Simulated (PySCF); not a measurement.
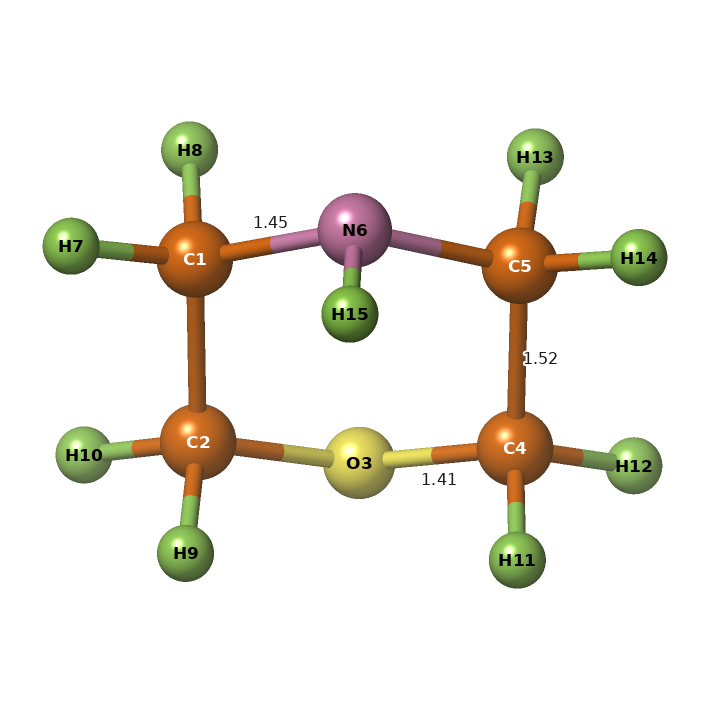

Bond lengths are marked in Å; every bond is drawn as one stick. The computed structure is the end point of a PBE0-D3(BJ)/def2-SVP optimisation. No frequency run is at hand to confirm it as a minimum.

Which of the marked bonds are single, double, triple or aromatic?

C1–N6 single; O3–C4 single; C4–C5 single.

Give the structure as SMILES.

C1COCCN1

Time and hardware: the PBE0-D3(BJ)/def2-SVP geometry optimisation behind this (15 atoms in its input) needed 24 s (wall time) on one thread of Arm Neoverse V1, with a peak memory of 0.56 GiB. The host was shared, so the time is rough.
